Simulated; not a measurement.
System: W wire along [111], 4 atoms a period.

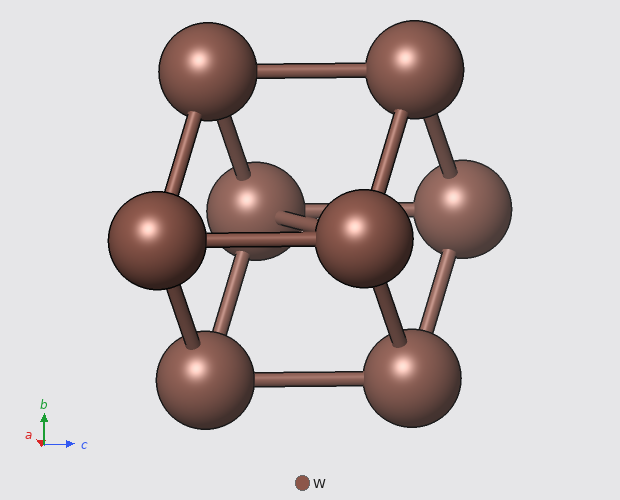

The structure (tungsten brown). 1×1×2 cells are drawn.

The cell holds 4 atoms: 4 W. Cell: a = 9.042 Å, b = 10.682 Å, c = 2.682 Å, α = 90.0°, β = 90.0°, γ = 90.0°. Vacuum lies along a and b. The structure's axis is c.

```
W
1.0
     9.04200    0.00000    0.00000
     0.00000   10.68200    0.00000
     0.00000    0.00000    2.68200
W
4
Direct
  0.36557 0.49210 0.04076
  0.48476 0.68783 0.33342
  0.51519 0.31221 0.33325
  0.63438 0.50794 0.62591
```

Level of theory: DFT LDA, plane waves, PAW; bands of a perfect wire at the PBE geometry. Run with cutoff 420 eV, 1×1×23 k-mesh, smearing width 0.05 eV. Spin-orbit coupling is left out.

**Question.** Predict the electronic bands.

An even count of 56 valence electrons could fill 28 bands, but bands overlap in energy here, so the system is a metal. Of the bands kept, 2 cross the Fermi level on this path.

Electronic bands along the path, in eV, zero at the Fermi level:

| point | band 25 | band 26 | band 27 | band 28 | band 29 | band 30 | band 31 | band 32 |
| --- | --- | --- | --- | --- | --- | --- | --- | --- |
| Γ | -1.55 | -1.24 | -0.55 | -0.20 | 0.18 | 0.92 | 1.02 | 1.12 |
| Z | -0.41 | -0.30 | -0.24 | 0.99 | 1.01 | 1.39 | 1.69 | 2.35 |

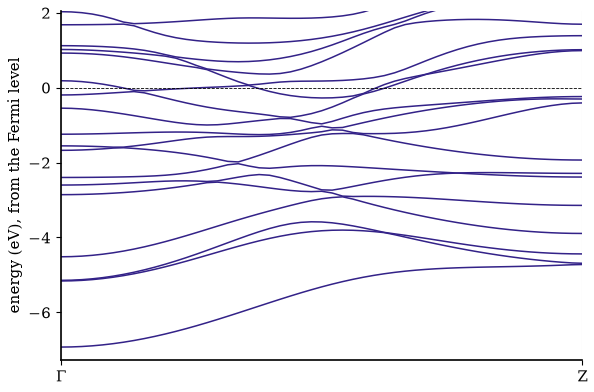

Electronic bands along the path.

The run (SCF and bands, LDA, W, 4 atoms, k-mesh 1×1×23, cutoff 420 eV) took 3.1 s on 4 threads of Intel Xeon Platinum 8559C (Emerald Rapids), shared host.

[Logs are printed without paths, hosts, clocks, repeated set-up lines and the standing remarks that a program may print on its own settings, such as how far it seeks lower states.]

[Hosts, paths, dates, database ids (printed as entryN), source tags and the programs' standing remarks are cut or masked in the printed files.]
